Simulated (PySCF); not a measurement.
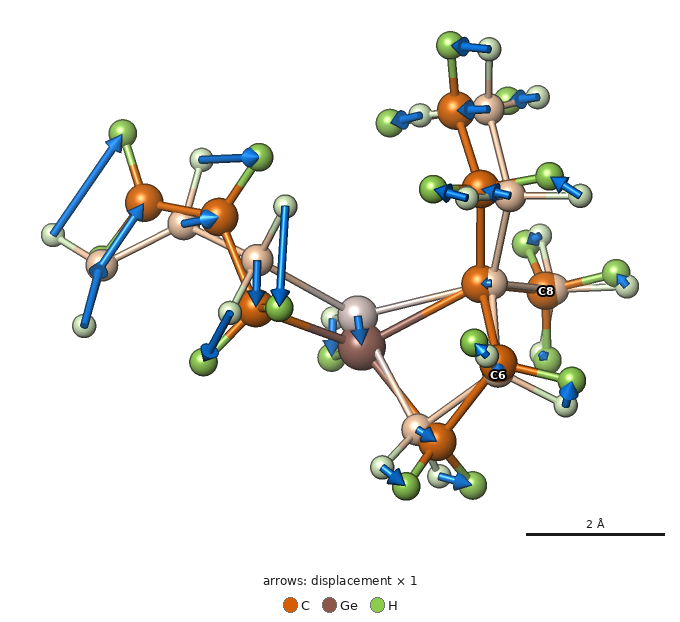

This is a relaxation of C$_{9}$H$_{18}$Ge. The starting structure is drawn faded, the final one solid; blue arrows show the displacements, at their true length. The two geometries are superimposed by the best rigid fit.

A ball-and-stick model, seen face on.

The start comes from GFN2-xTB. Its atoms were then displaced at random by about 0.01 Å.

Theory: PySCF 2.14.0, density-fitted response routines, PBE0-D3(BJ)/def2-SVP geometry optimisation, gas phase. 

### Describe the change and its energy.

After 19 geometry steps the energy has fallen by 33.5 kJ/mol. An H atom moves most after the best rigid fit: 1.83 Å. Largest moves by element: H 1.83 Å, C 1.10 Å, Ge 0.45 Å. Near-neighbour distances that change, for instance: C–Ge 2.060 → 2.002 Å, C–Ge 2.029 → 1.978 Å, C–H 1.053 → 1.095 Å, C–H 1.076 → 1.102 Å. Among the angles between lasting bonds that change: C–Ge–H 116.9° → 120.5°, C–Ge–C 116.2° → 112.9°, C–Ge–C 118.8° → 115.6°. Among other motions, torsion angles change about C–Ge by about 55°. Cost: 40 min on 1 thread of Intel(R) Xeon(R) Processor @ 2.50GHz, with other jobs on the host.
